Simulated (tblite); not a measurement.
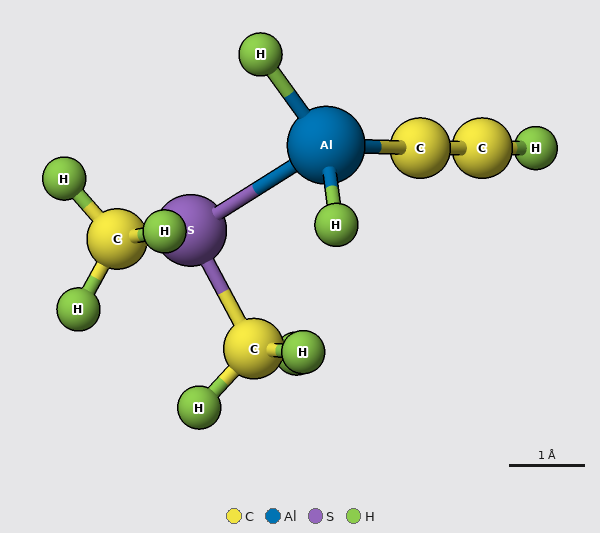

*The input geometry (ball-and-stick view, seen at a tilt). Sticks mark near contacts.*

# Run report: C4H9AlS, frequency calculation

System: C4H9AlS.
Method: GFN2-xTB harmonic vibrations, gas phase (tblite 0.8.0).

The input:
```
{"job": {"kind": "ir", "xc": "GFN2-xTB", "basis": "xTB"}, "charge": 0, "multiplicity": 1}
C      3.342938    -1.135404    -0.760129
C      2.480392    -0.341182    -0.449411
Al     1.160254     0.983450     0.132686
S     -0.710732     0.069561    -1.208852
C     -0.881792    -1.388640    -0.148852
C     -1.891720     1.195479    -0.421333
H      4.090209    -1.827953    -1.038870
H      0.461509     0.795392     1.534769
H      1.015852     2.427365    -0.450997
H     -1.920818    -1.704083    -0.143540
H     -0.259852    -2.164557    -0.584147
H     -0.536571    -1.160806     0.858979
H     -1.490851     1.553624     0.528836
H     -2.833489     0.675602    -0.275036
H     -2.029743     2.030141    -1.101669
```

The first line tells a small driver script what to run in tblite; the rest is the geometry in Å.

Machine: 1 CPU thread, shared host.

Launch command:
```bash
OMP_NUM_THREADS=1 python <driver script> task.json out
```

Log:
```
mode    cm-1     km/mol
  1      45.5      1.78
  2      70.2      0.75
  3     118.6      0.39
  4     123.0      0.15
  5     123.5      0.83
  6     165.9      2.06
  7     184.5      0.64
  8     212.2      1.00
  9     258.8      1.30
 10     294.3     15.96
 11     485.0    107.81
 12     500.6     13.90
 13     540.2     19.97
 14     678.0     22.36
 15     687.5     30.12
 16     704.6    114.85
 17     733.7    477.45
 18     738.2      4.64
 19     803.5    365.03
 20     891.9      3.19
 21     927.6      0.65
 22     961.7      5.25
 23    1004.0     24.61
 24    1311.4      0.33
 25    1317.4      3.39
 26    1418.6      8.58
 27    1427.9      6.92
 28    1432.3      0.81
 29    1439.4     12.53
 30    1619.6    307.37
 31    1702.0    239.13
 32    2118.5     46.90
 33    2950.7      2.08
 34    2980.3      1.77
 35    3036.4      5.08
 36    3039.0      2.89
 37    3055.0      0.44
 38    3057.6      3.93
 39    3305.0     15.80
```

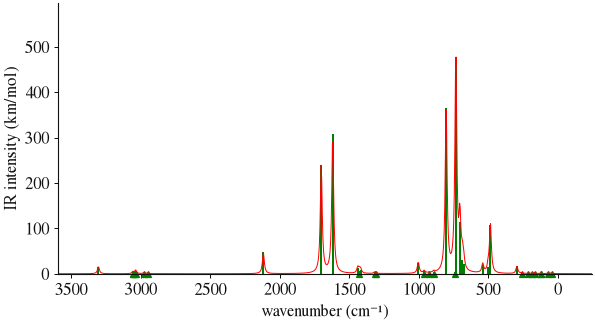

*Harmonic infrared spectrum, unscaled: sticks (degenerate modes added up, dark ones marked on the axis) with a Lorentzian envelope of 16 cm⁻¹ full width, scaled to the tallest stick.*

39 modes from 46 to 3305 cm⁻¹, none imaginary. The strongest line is at 734 cm⁻¹ (477 km/mol).

Key numbers:

```csv
quantity,value
outcome,converged
total energy,−473.4950 eV
zero-point energy,66.4230 kcal/mol
peak memory,0.18 GiB
```

Cost: the GFN2-xTB harmonic vibrations run behind this (15 atoms in its input) took 0.48 s of wall time on one thread of Arm Neoverse V1. The machine was shared, so the time is rough.
